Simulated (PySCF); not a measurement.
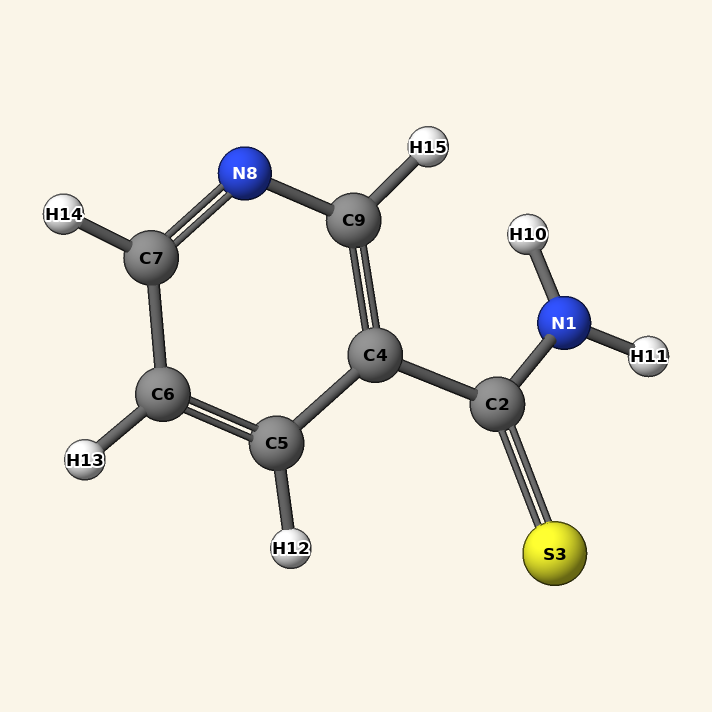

The questions are on ESP-fitted charges. The computed structure is the end point of a GFN2-xTB optimisation. No frequency run is at hand to confirm it as a minimum. Level of theory: PBE0/pcSseg-1, gas phase (PySCF 2.14.0).

Question: Which atom carries the highest charge (most positive or least negative)?

Answer: C7 (0.47 e).

Question: And the lowest?

Answer: N8 (−0.68 e).

Give the ESP-fitted charges atom by atom.

| atom | value (e) |
| --- | --- |
| N1 | −0.47 |
| C2 | 0.02 |
| S3 | −0.29 |
| C4 | −0.13 |
| C5 | 0.16 |
| C6 | −0.54 |
| C7 | 0.47 |
| N8 | −0.68 |
| C9 | 0.44 |
| H10 | 0.31 |
| H11 | 0.31 |
| H12 | 0.11 |
| H13 | 0.22 |
| H14 | 0.05 |
| H15 | 0.04 |

Time and hardware: the PBE0/pcSseg-1 NMR shielding run behind this (15 atoms in its input) took 30 s of wall time on one thread (processor not recorded).
